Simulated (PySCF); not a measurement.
# Core-level calculation, with input and output: Si3PH9O

The run: core-level calculation of Si3PH9O. Method and program: delta-SCF UKS SCAN, def2-TZVP on the ionised atom, pcseg-1 elsewhere, spin-free X2C (PySCF 2.14.0).

Figures and captions count atoms from 1; the log counts them from 0 in places.

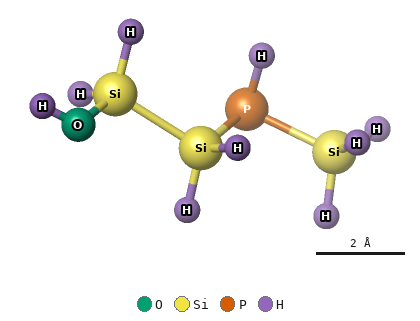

Fig. 1: The input geometry (ball-and-stick view, seen at a tilt). Bond lengths as drawn: H–O 0.96 Å, H–P 1.43 Å, H–Si 1.49 to 1.50 Å, O–Si 1.67 Å, P–Si 2.26 to 2.27 Å and Si–Si 2.34 Å.

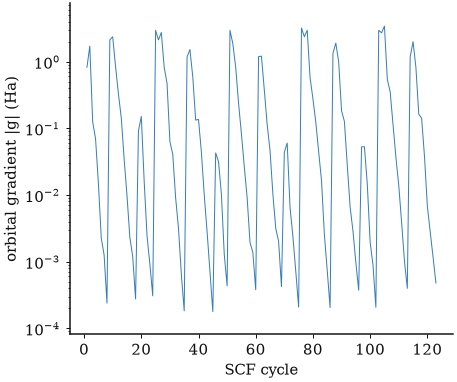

Fig. 2: Convergence of the self-consistent field: orbital gradient |g| against the SCF cycle. All cycles printed in the log are drawn one after another.

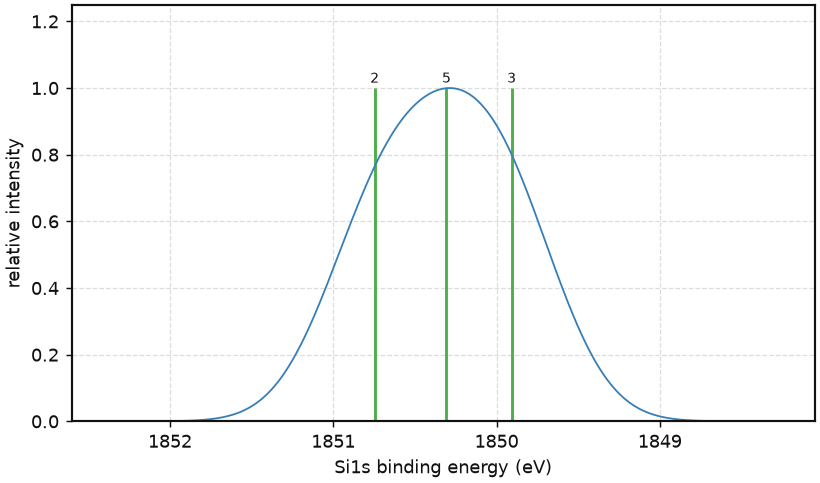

Fig. 3: Si1s binding energies by ΔSCF of the atoms computed, labelled by atom number, with a Gaussian envelope of 0.8 eV full width. They run from 1849.91 eV (atom 3) to 1850.75 eV (atom 2).

The input that produced these results follows, with the program's output.

Input file:
```
{"job": {"kind": "xps", "basis": "def2-TZVP"}, "charge": 0, "multiplicity": 1}
O     -3.553517    -0.599079    -0.234549
Si    -2.356984     0.554054    -0.052749
Si    -0.313600    -0.471637    -0.544371
P      1.268927     1.149888    -0.422079
Si     3.057449    -0.234958    -0.361076
H     -4.452496    -0.322151    -0.032556
H     -2.313721     1.092623     1.347330
H     -2.564641     1.723893    -0.966253
H     -0.296435    -0.974464    -1.952223
H     -0.052939    -1.625815     0.374559
H      1.179716     1.302438     0.996649
H      2.952240    -1.285943     0.697066
H      4.293240     0.572159    -0.128855
H      3.147521    -0.893879    -1.698415
```

The first line tells a small driver script what to run in PySCF; the rest is the geometry in Å.

Launch command:
```bash
OMP_NUM_THREADS=1 python <driver script> task.json out
```

What the program printed:
```
ground state, core basis on atom 0 (O), 148 functions
  cycle   1  E = -1292.78146844  |g| = 8.24e-01
  cycle   2  E = -1292.32431665  |g| = 1.71e+00
  cycle   3  E = -1292.90188663  |g| = 1.25e-01
  cycle   4  E = -1292.90451428  |g| = 7.04e-02
  cycle   5  E = -1292.90640171  |g| = 1.50e-02
  cycle   6  E = -1292.90649078  |g| = 2.26e-03
  cycle   7  E = -1292.90649159  |g| = 1.26e-03
  cycle   8  E = -1292.90649302  |g| = 2.39e-04
  E(ground) = -1293.02447353 Eh
hole in O 1s of atom 0
  cycle   1  E = -1272.29713151  |g| = 2.13e+00
  cycle   2  E = -1269.89277717  |g| = 2.36e+00
[... 103 cycles left out ...]
  cycle   1  E = -1288.62062533  |g| = 1.18e+00
  cycle   2  E = -1285.64351920  |g| = 2.00e+00
  cycle   3  E = -1288.54098622  |g| = 8.18e-01
  cycle   4  E = -1288.93304721  |g| = 1.63e-01
  cycle   5  E = -1288.93877978  |g| = 1.42e-01
  cycle   6  E = -1288.95016695  |g| = 3.79e-02
  cycle   7  E = -1288.95110908  |g| = 6.81e-03
  cycle   8  E = -1288.95113965  |g| = 2.79e-03
  cycle   9  E = -1288.95114586  |g| = 1.17e-03
  cycle  10  E = -1288.95114824  |g| = 4.79e-04
  E(ion) = -1289.04199542 Eh   <S^2> = 0.7534   hole on atom = 1.003   binding energy = 107.185 eV
  2p3/2 = 106.969 eV   2p1/2 = 107.579 eV
```

Key numbers:

| quantity | value |
| --- | --- |
| outcome | converged |
| hardware | 1 CPU thread, shared host |
| wall time | 58 s |
| peak memory | 0.53 GiB |

Hardware: one thread of Arm Neoverse V1. The machine was shared with other jobs.
